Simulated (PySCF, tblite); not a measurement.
**C₅H₁₁AlOSi: geometry, infrared bands and NMR shifts**

What infrared bands and NMR shifts should C₅H₁₁AlOSi (`C=C(C)/C(=[CH]\[AlH2])O[SiH3]`) show?

Programs: tblite 0.8.0 and PySCF 2.14.0, with density-fitted response routines of our own. Each step states its level of theory. These are calculated values for one molecule in the gas phase, unless marked as measured. Atoms are numbered from 0 throughout.

## 1. The molecule as given

19 atoms, charge 0, multiplicity 1; geometry from: force field or distance geometry start.

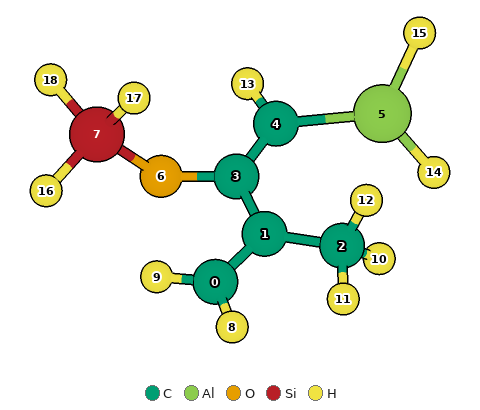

As it starts; carbon teal, aluminium green, oxygen amber, silicon red, hydrogen yellow, atoms numbered; sticks join atoms by distance.

## 2. Optimising the geometry with GFN2-xTB

Job settings and geometry (Å):

```
{"job": {"kind": "relax", "xc": "GFN2-xTB", "basis": "xTB"}, "charge": 0, "multiplicity": 1}
C     -1.291200    -1.206000    -0.907900
C     -0.207900    -0.896200    -0.201800
C      0.350500    -1.982200     0.640000
C      0.289500     0.454600    -0.346500
C      1.342000     0.957100     0.270500
Al     2.459800    -0.055600     1.502200
O     -0.403600     1.304100    -1.197800
Si    -1.781900     2.222100    -0.703900
H     -1.735300    -2.212300    -0.851700
H     -1.777100    -0.460500    -1.548400
H      1.362000    -2.283500     0.335900
H     -0.265300    -2.925000     0.428700
H      0.343600    -1.785100     1.732100
H      1.616600     2.001900     0.062000
H      3.423500    -1.167100     0.874000
H      2.956200     0.598500     2.913200
H     -2.991700     1.778300    -1.453200
H     -2.054400     2.004100     0.718600
H     -1.645400     3.662200    -0.933400
```

Run with:

```sh
> OMP_NUM_THREADS=1 python probes_run.py task.json out
```

One launch serves the whole session: the jobs run in the order shown.

Standard output:

```text
step      E/eV     max force
  0    -630.04868    2.161
  1    -630.27748    1.358
  2    -630.38315    0.990
  3    -630.43597    0.681
  4    -630.53123    0.658
  5    -630.56197    0.569
  6    -630.63074    0.537
  7    -630.65301    0.493
  8    -630.67433    0.517
  9    -630.69546    0.406
 10    -630.71460    0.348
 11    -630.73130    0.296
 12    -630.74362    0.329
 13    -630.75300    0.274
 14    -630.76160    0.203
 15    -630.76916    0.179
 16    -630.77480    0.170
 17    -630.77911    0.140
 18    -630.78243    0.148
 19    -630.78511    0.103
 20    -630.78750    0.106
 21    -630.78963    0.097
 22    -630.79135    0.075
 23    -630.79248    0.066
 24    -630.79316    0.050
 25    -630.79369    0.063
 26    -630.79436    0.068
 27    -630.79525    0.075
 28    -630.79629    0.087
 29    -630.79726    0.084
 30    -630.79809    0.061
 31    -630.79887    0.063
 32    -630.79966    0.077
 33    -630.80034    0.062
 34    -630.80082    0.040
 35    -630.80124    0.046
 36    -630.80174    0.055
 37    -630.80232    0.064
 38    -630.80284    0.050
 39    -630.80324    0.053
 40    -630.80358    0.049
 41    -630.80390    0.047
 42    -630.80416    0.039
 43    -630.80433    0.028
 44    -630.80446    0.029
 45    -630.80461    0.035
 46    -630.80482    0.044
 47    -630.80505    0.044
 48    -630.80524    0.040
 49    -630.80540    0.027
 50    -630.80557    0.031
 51    -630.80577    0.035
 52    -630.80600    0.047
 53    -630.80625    0.050
 54    -630.80651    0.040
 55    -630.80676    0.035
 56    -630.80702    0.036
 57    -630.80732    0.045
 58    -630.80773    0.060
 59    -630.80829    0.063
 60    -630.80892    0.057
 61    -630.80949    0.058
 62    -630.80997    0.052
 63    -630.81046    0.051
 64    -630.81108    0.056
 65    -630.81175    0.053
 66    -630.81228    0.051
 67    -630.81267    0.051
 68    -630.81302    0.041
 69    -630.81336    0.045
 70    -630.81376    0.045
 71    -630.81421    0.060
 72    -630.81476    0.066
 73    -630.81550    0.068
 74    -630.81627    0.076
 75    -630.81722    0.067
 76    -630.81832    0.074
 77    -630.81944    0.079
 78    -630.82054    0.098
 79    -630.82184    0.112
 80    -630.82369    0.096
 81    -630.82625    0.106
 82    -630.82861    0.119
 83    -630.83239    0.136
 84    -630.83679    0.200
 85    -630.83628    0.248
 86    -630.84501    0.170
 87    -630.84960    0.157
 88    -630.85799    0.158
 89    -630.86038    0.155
 90    -630.86404    0.101
 91    -630.86548    0.095
 92    -630.86660    0.059
 93    -630.86745    0.062
 94    -630.86824    0.091
 95    -630.86905    0.082
 96    -630.87007    0.084
 97    -630.87195    0.091
 98    -630.87350    0.106
 99    -630.87516    0.084
100    -630.87675    0.096
101    -630.87857    0.112
102    -630.88149    0.140
103    -630.88496    0.162
104    -630.88832    0.134
105    -630.89089    0.136
106    -630.89327    0.196
107    -630.89576    0.144
108    -630.89956    0.091
109    -630.90201    0.083
110    -630.90409    0.088
111    -630.90575    0.099
112    -630.90744    0.078
113    -630.90931    0.074
114    -630.91084    0.069
115    -630.91191    0.086
116    -630.91258    0.060
117    -630.91306    0.043
118    -630.91343    0.040
119    -630.91375    0.036
120    -630.91399    0.031
121    -630.91413    0.022
122    -630.91425    0.023
123    -630.91439    0.025
124    -630.91459    0.034
125    -630.91481    0.035
126    -630.91502    0.026
127    -630.91518    0.026
128    -630.91535    0.028
129    -630.91559    0.033
130    -630.91594    0.042
131    -630.91636    0.044
132    -630.91675    0.040
133    -630.91710    0.043
134    -630.91746    0.038
135    -630.91788    0.046
136    -630.91834    0.056
137    -630.91886    0.058
138    -630.91944    0.051
139    -630.92011    0.059
140    -630.92093    0.065
141    -630.92189    0.081
142    -630.92293    0.076
143    -630.92402    0.066
144    -630.92489    0.084
145    -630.92564    0.052
146    -630.92619    0.049
147    -630.92673    0.048
148    -630.92713    0.042
149    -630.92772    0.038
150    -630.92828    0.058
151    -630.92889    0.048
152    -630.92948    0.053
153    -630.93004    0.053
154    -630.93055    0.091
155    -630.93123    0.071
156    -630.93200    0.047
157    -630.93232    0.032
158    -630.93253    0.033
159    -630.93265    0.022
160    -630.93280    0.027
161    -630.93297    0.025
162    -630.93309    0.018
163    -630.93317    0.018
164    -630.93324    0.020
165    -630.93332    0.019
166    -630.93341    0.027
167    -630.93352    0.027
168    -630.93362    0.023
169    -630.93371    0.021
170    -630.93380    0.022
171    -630.93388    0.019
172    -630.93395    0.020
173    -630.93401    0.020
174    -630.93407    0.018
175    -630.93412    0.015
176    -630.93416    0.013
177    -630.93420    0.011
178    -630.93423    0.011
179    -630.93426    0.014
180    -630.93429    0.016
181    -630.93434    0.013
182    -630.93439    0.015
183    -630.93443    0.017
184    -630.93446    0.020
185    -630.93450    0.017
186    -630.93454    0.014
187    -630.93458    0.016
188    -630.93461    0.014
189    -630.93464    0.012
190    -630.93466    0.011
191    -630.93469    0.012
192    -630.93473    0.018
193    -630.93478    0.020
194    -630.93484    0.020
195    -630.93494    0.026
196    -630.93506    0.032
197    -630.93518    0.028
198    -630.93528    0.021
199    -630.93535    0.017
200    -630.93538    0.010
201    -630.93539    0.007
```

Along the way: (not every step is listed)

```
step  energy from step 0 (eV)  largest force (eV/Å)
   0                   0.0000                2.1613
   1                  -0.2288                1.3577
   2                  -0.3345                0.9903
   3                  -0.3873                0.6812
   4                  -0.4826                0.6579
   5                  -0.5133                0.5692
   6                  -0.5821                0.5367
   7                  -0.6043                0.4931
   8                  -0.6257                0.5169
  26                  -0.7457                0.0679
  44                  -0.7558                0.0287
  62                  -0.7613                0.0518
  80                  -0.7750                0.0964
  98                  -0.8248                0.1056
 116                  -0.8639                0.0602
 134                  -0.8688                0.0384
 152                  -0.8808                0.0529
 170                  -0.8851                0.0216
 188                  -0.8859                0.0140
 196                  -0.8864                0.0321
 197                  -0.8865                0.0275
 198                  -0.8866                0.0210
 199                  -0.8867                0.0173
 200                  -0.8867                0.0100
 201                  -0.8867                0.0075
```

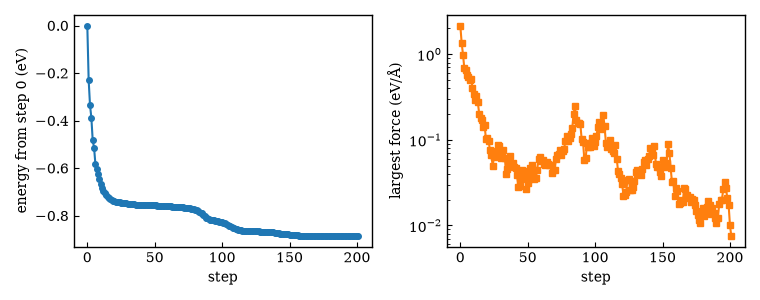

Energy and force, step by step.

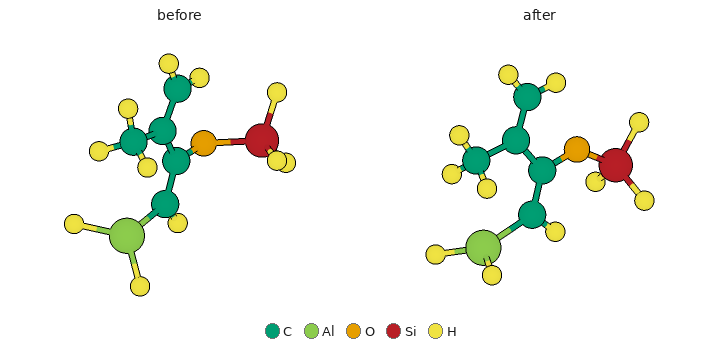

The geometry before (left) and after (right).

Close pairs (by a distance rule), those that changed most:

```
   bond  before (Å)  after (Å)  change (Å)
 O6–Si7       1.728      1.624      -0.104
Al5–H15       1.633      1.554      -0.079
 C2–H11       1.146      1.088      -0.058
Al5–H14       1.600      1.554      -0.046
  C3–O6       1.388      1.352      -0.036
Si7–H16       1.491      1.455      -0.036
  C3–C4       1.319      1.352      +0.033
  C0–H8       1.101      1.077      -0.025
```

The next job starts from the end point, and lists it.

## 3. Harmonic vibrations with GFN2-xTB

Job settings and geometry (Å):

```
{"job": {"kind": "ir", "xc": "GFN2-xTB", "basis": "xTB"}, "charge": 0, "multiplicity": 1}
C     -1.458478    -1.660619    -0.736018
C     -0.385135    -1.128660    -0.153508
C      0.695325    -1.981191     0.433164
C     -0.211104     0.328794    -0.059966
C      0.853867     0.902126     0.545004
Al     2.320302    -0.048360     1.445217
O     -1.215678     1.026511    -0.635497
Si    -1.539369     2.605922    -0.834412
H     -1.595064    -2.726078    -0.809312
H     -2.231580    -1.041860    -1.156110
H      1.658838    -1.768304    -0.045809
H      0.467631    -3.037044     0.304458
H      0.810671    -1.775951     1.505925
H      0.813898     1.995819     0.519230
H      3.654819    -0.419166     0.740510
H      2.312440    -0.295688     2.979271
H     -2.799700     2.488978    -1.551060
H     -1.672784     3.282780     0.457590
H     -0.488702     3.261241    -1.616254
```

Standard output:

```text
mode    cm-1     km/mol
  1      29.7      0.74
  2      54.3      0.74
  3      86.8      1.31
  4     110.2      0.80
  5     132.8      0.38
  6     151.2      1.81
  7     173.2      0.52
  8     254.5      1.31
  9     272.4      0.30
 10     340.3      3.36
 11     345.2      0.38
 12     434.5      6.01
 13     452.5     90.12
 14     456.2      9.56
 15     562.6    225.65
 16     577.4      0.93
 17     605.0     90.93
 18     632.3     83.55
 19     655.0    167.62
 20     724.7      6.66
 21     758.0    168.23
 22     777.1    268.84
 23     801.2    687.95
 24     809.6     86.68
 25     821.2    108.71
 26     822.1    190.85
 27     879.7     42.00
 28     898.0     28.82
 29     953.2      0.11
 30     985.2     10.85
 31    1018.9      2.52
 32    1169.5    305.08
 33    1201.0     43.98
 34    1319.7     64.67
 35    1359.1      0.01
 36    1391.1      2.81
 37    1420.3     16.36
 38    1440.7      7.92
 39    1546.0    277.74
 40    1669.5      6.07
 41    1736.8    416.79
 42    1750.0    212.73
 43    2234.3    399.79
 44    2259.3    156.72
 45    2340.6    237.40
 46    2877.1     32.96
 47    2906.0     81.36
 48    2914.2     35.00
 49    3027.2     15.31
 50    3110.0     15.34
 51    3145.7     19.66
```

Which atoms move in the most intense modes:

```
cm⁻¹  km/mol                                 atoms
 563   225.7                    H14 33 %, H15 31 %
 777   268.8  H14 25 %, H15 25 %, O6 17 %, C4 10 %
 801   688.0          H17 13 %, H16 12 %, H18 12 %
1170   305.1   O6 49 %, C3 21 %, C4 11 %, H13 11 %
1546   277.7                      C3 58 %, C4 39 %
1737   416.8                    H14 54 %, H15 41 %
2234   399.8                    H17 51 %, H18 45 %
2341   237.4                              H16 96 %
```

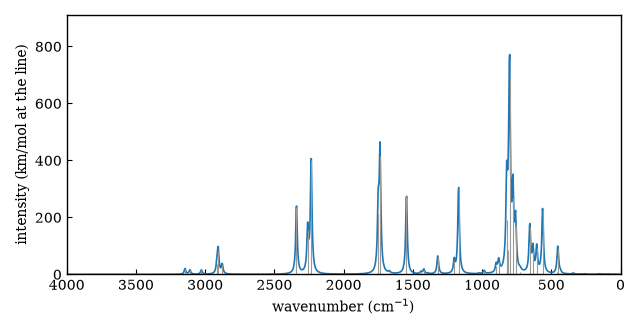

The infrared spectrum from these modes, unscaled. Lines are broadened to a width of 14 cm⁻¹ (Lorentzian).

## 4. Shielding tensors: PBE0/pcSseg-1

Settings changed since step 3:

```diff
@@ -1,2 +1,2 @@
-{"job": {"kind": "ir", "xc": "GFN2-xTB", "basis": "xTB"}, "charge": 0, "multiplicity": 1}
+{"job": {"kind": "nmr", "xc": "PBE0", "basis": "pcSseg-1"}, "charge": 0, "multiplicity": 1}
 C     -1.458478    -1.660619    -0.736018
```

Method: GIAO PBE0/pcSseg-1 NMR shielding, non-relativistic, gas phase.

Standard output:

```text
coarse grid: 16584 points
cycle   1  E = -803.4934051444  dE =  8.947e-01  |g| = 7.014e-01  |ddm| = 4.075e+00
cycle   2  E = -803.4144773065  dE =  7.893e-02  |g| = 9.641e-01  |ddm| = 1.476e+00
cycle   3  E = -803.5914116359  dE = -1.769e-01  |g| = 1.198e-01  |ddm| = 9.603e-01
cycle   4  E = -803.5936388835  dE = -2.227e-03  |g| = 5.211e-02  |ddm| = 1.287e-01
cycle   5  E = -803.5942085344  dE = -5.697e-04  |g| = 2.085e-02  |ddm| = 6.063e-02
cycle   6  E = -803.5943240597  dE = -1.155e-04  |g| = 3.915e-03  |ddm| = 2.454e-02
cycle   7  E = -803.5943286013  dE = -4.542e-06  |g| = 3.731e-04  |ddm| = 4.804e-03
final grid: 150160 points
cycle   8  E = -803.6516162250  dE = -2.693e-05  |g| = 9.622e-03  |ddm| = 3.557e-02
cycle   9  E = -803.6515965944  dE =  1.963e-05  |g| = 1.402e-02  |ddm| = 1.886e-02
cycle  10  E = -803.6516346788  dE = -3.808e-05  |g| = 1.897e-03  |ddm| = 1.187e-02
cycle  11  E = -803.6516355285  dE = -8.497e-07  |g| = 3.307e-04  |ddm| = 2.027e-03
cycle  12  E = -803.6516355532  dE = -2.471e-08  |g| = 1.362e-04  |ddm| = 4.341e-04
cycle  13  E = -803.6516355579  dE = -4.713e-09  |g| = 2.467e-05  |ddm| = 1.344e-04
cycle  14  E = -803.6516355580  dE = -1.219e-10  |g| = 6.730e-06  |ddm| = 2.627e-05
converged SCF energy = -803.6516355580

GIAO shielding tensors (ppm)
atom      isotropic    diamagn.    paramagn.     s11        s22        s33       span
  0 C       62.808     251.026    -188.218    -43.836     73.102    159.159    202.995
  1 C       42.529     264.881    -222.353    -72.593     53.401    146.778    219.370
  2 C      170.306     252.400     -82.094    148.211    157.550    205.156     56.944
  3 C       14.450     250.343    -235.893   -101.875     50.669     94.556    196.432
  4 C       79.188     260.468    -181.280     -0.319     74.790    163.094    163.414
  5 Al     344.632     795.900    -451.269    309.422    321.915    402.559     93.137
  6 O      222.301     401.889    -179.588    115.719    245.937    305.246    189.527
  7 Si     395.408     880.856    -485.447    356.456    363.371    466.398    109.942
  8 H       26.133      30.362      -4.229     23.478     24.805     30.117      6.639
  9 H       25.605      32.608      -7.002     22.950     23.769     30.097      7.148
 10 H       29.236      31.465      -2.229     25.368     28.445     33.895      8.527
 11 H       29.361      29.577      -0.215     24.455     28.074     35.555     11.100
 12 H       29.710      31.420      -1.710     25.954     28.921     34.254      8.300
 13 H       26.871      33.194      -6.323     25.108     25.607     29.897      4.790
 14 H       26.511      28.825      -2.314     23.767     24.949     30.817      7.050
 15 H       26.502      28.814      -2.312     23.888     24.757     30.860      6.972
 16 H       26.794      29.557      -2.763     22.777     25.707     31.897      9.120
 17 H       26.612      29.668      -3.056     23.571     24.844     31.420      7.849
 18 H       26.620      29.745      -3.125     23.574     24.849     31.437      7.863
```

It took 1.7 min on 1 thread of Intel Xeon at 2.50GHz, shared host; peak memory 1 GiB.

Shifts follow as δ = σ(reference) − σ, with reference shieldings (ppm) from runs at the same level and on the same kind of geometry: ¹H TMS 31.72, ¹³C TMS 186.9, ²⁹Si TMS 349.2, ¹⁷O H2O 336.1, ²⁷Al AlH4- 490.0. The references are single molecules in the gas phase, so shifts against H2O, NH3, PH3, H3PO4 or CFCl3 are not on the usual liquid scales and can be off by tens of ppm. Shifts against hydride references such as AlH4− lie on their own scale. Atoms listed in one row are averaged.

```
        atoms                                                  environment  σ (ppm)  δ (ppm)
           C3                                 alkene carbon bearing oxygen     14.4    172.5
           C1                              fully substituted alkene carbon     42.5    144.4
           C0                                         terminal =CH2 carbon     62.8    124.1
           C4                β carbon of an enol-ether or enamine type C=C     79.2    107.7
           C2                                        allylic methyl carbon    170.3     16.6
           H9                           hydrogen on a terminal =CH2 carbon    25.61     6.11
           H8                           hydrogen on a terminal =CH2 carbon    26.13     5.58
     H14, H15                         hydrogen on an aluminium bonded to C    26.51     5.21
H16, H17, H18                            hydrogen on a silicon bonded to O    26.68     5.04
          H13  hydrogen on a β carbon of an enol-ether or enamine type C=C    26.87     4.85
H10, H11, H12                         hydrogen on an allylic methyl carbon    29.44     2.28
          Al5                                   aluminium bonded to C, 2 H    344.6    145.3
           O6                                       oxygen bonded to C, Si    222.3    113.8
          Si7                                     silicon bonded to O, 3 H    395.4    -46.3
```

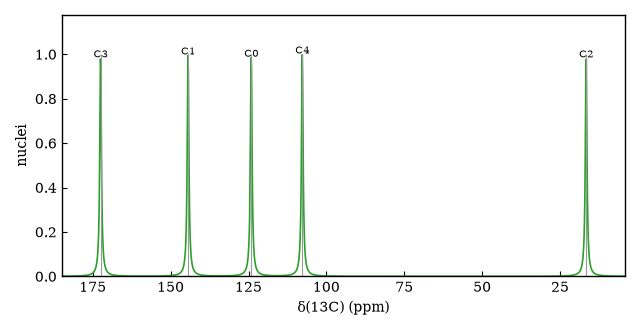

¹³C lines at the computed shifts, without couplings. Lines are broadened to a width of 0.62 ppm (Lorentzian).

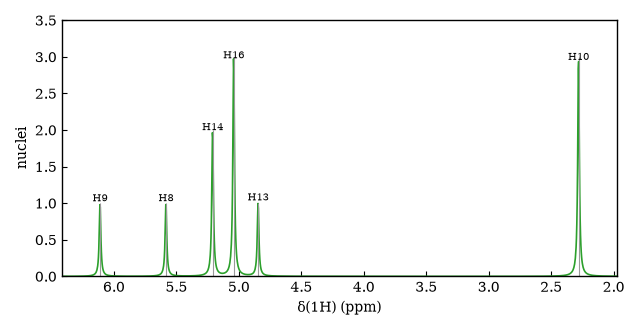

¹H lines at the computed shifts, without couplings. Lines are broadened to a width of 0.02 ppm (Lorentzian).

Charges from the same density, by scheme (e):

```
atoms  Mulliken    IAO  Hirshfeld  ESP fit
   C0      0.01  -0.31      -0.10    -0.56
   C1     -0.52   0.00       0.00     0.34
   C2     -0.24  -0.41      -0.09    -0.53
   C3      0.36   0.22       0.07     0.12
   C4     -0.45  -0.58      -0.24    -0.74
  Al5      0.77   0.72       0.45     0.97
   O6     -0.64  -0.59      -0.18    -0.29
  Si7      0.66   0.87       0.39     0.56
```

IAO charges:

C0 -0.31; C1 0.00; C2 -0.41; C3 0.22; C4 -0.58; Al5 0.72; O6 -0.59; Si7 0.87; H8 0.15; H9 0.17; H10 0.16; H11 0.17; H12 0.15; H13 0.14; H14 -0.22; H15 -0.22; H16 -0.12; H17 -0.14; H18 -0.14

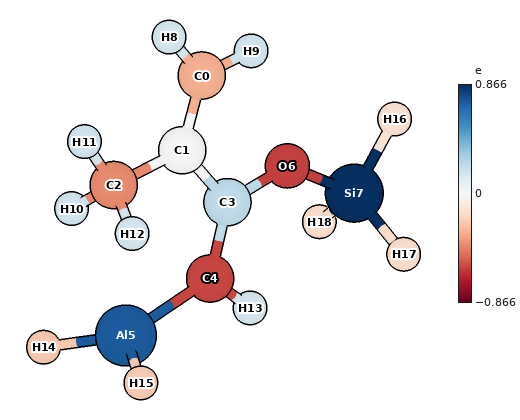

IAO charges, as colours on the atoms.

Mayer bond orders: C0–C1 1.96, C1–C2 1.04, C1–C3 0.99, C3–C4 1.81, C4–Al5 0.82, C3–O6 0.94, O6–Si7 0.92.

## 5. Outcome

| quantity | value |
| --- | --- |
| strongest single infrared mode (GFN2-xTB) | 801 cm⁻¹, 688 km/mol |
| zero-point energy (GFN2-xTB) | 82.0 kcal/mol |
| ¹³C shifts against TMS (PBE0/pcSseg-1) | 172.5, 144.4, 124.1, 107.7, 16.6 ppm |
| ¹H shifts against TMS (PBE0/pcSseg-1, means over atoms taken as alike) | 6.11, 5.58, 5.21, 5.04, 4.85, 2.28 ppm |
| ²⁷Al shifts against AlH4- (PBE0/pcSseg-1) | 145.3 ppm |
| ¹⁷O shifts against H2O (PBE0/pcSseg-1) | 113.8 ppm |
| ²⁹Si shifts against TMS (PBE0/pcSseg-1) | -46.3 ppm |

In words: The optimisation took 201 steps and gained 0.887 eV; among the close pairs (by a distance rule), O6–Si7 changed most, from 1.728 to 1.624 Å. No mode is imaginary among the 51: a minimum at this level. The strongest single mode, at 801 cm⁻¹, has its largest shares on H17, H16 and H18 (the list is cut at 3 atoms). Unscaled tight-binding wavenumbers are off by several per cent, some by more. Its intensities can rank the bands wrongly. At PBE0/pcSseg-1: Shielding is most anisotropic at C1 (span 219 ppm, paramagnetic term -222 ppm).
